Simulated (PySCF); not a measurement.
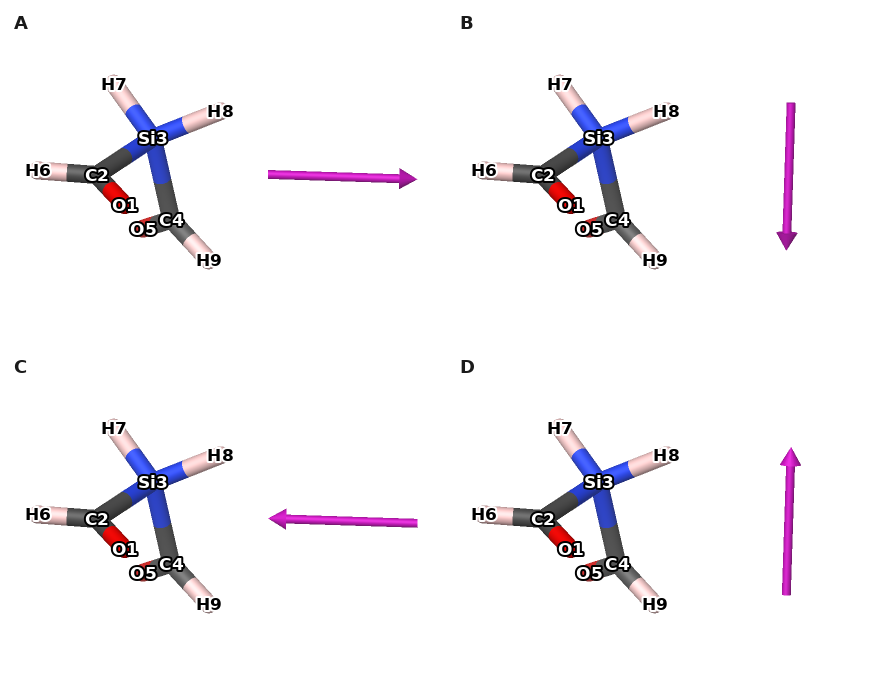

The same molecule four times, each with an arrow. Computed geometry: PBE0-D3(BJ)/def2-SVP optimisation. No frequency run is at hand to confirm it as a minimum. Properties computed with B3LYP/pcJ-1, gas phase (PySCF 2.14.0).

**Which arrow points along the dipole moment, from the negative to the positive end?**

D. The dipole moment is 1.49 D; it points from the side of H9 to the side of H7 (the outermost atoms at the two ends).

Run time: the B3LYP/pcJ-1 indirect spin-spin coupling run behind this (9 atoms in its input) took 24 s of wall time on one thread (processor not recorded).
